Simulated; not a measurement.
# B on Nb(110): the work function

The potential energy of an electron, averaged over planes parallel to the surface, for a clean slab of Nb(110) and one with B on its upper face (PBE). Zero is each slab's Fermi level.

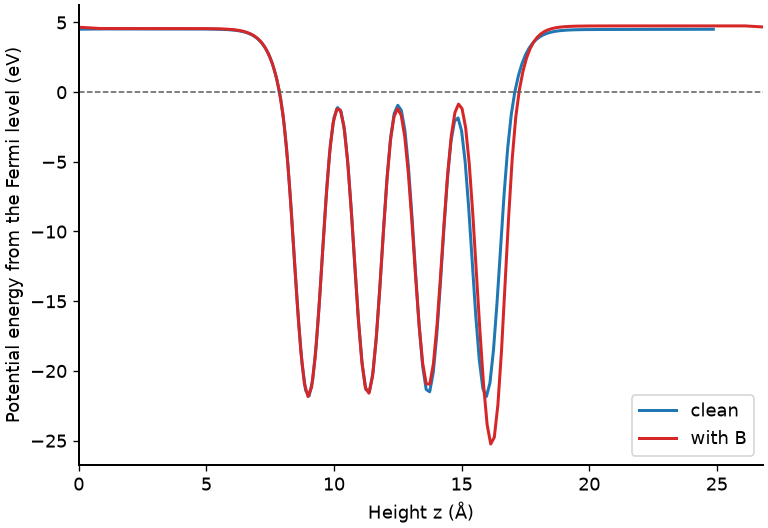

There is one B atom to 15.4 Å² of surface. B raises the work function of the covered face from 4.49 to 4.75 eV; the bare lower face of the same slab stays at 4.56 eV. A rise means that the layer carries a dipole with its negative end outwards, of 0.02 e Å for each adsorbate. The slopes at the cell's edges are the counter-step of the dipole correction.

Values given without a source come from calculations.

Measured cost of the runs behind these results (PBE, cutoff 420 eV), all on 4 threads of Arm Neoverse V1, shared host:

| run | formula | atoms | k-mesh | wall time |
| --- | --- | --- | --- | --- |
| relaxation of atoms | Nb | 4 | 12×12×1 | 18 s |
| relaxation of atoms and DOS | Nb8B | 18 | 6×6×1 | 19 min |
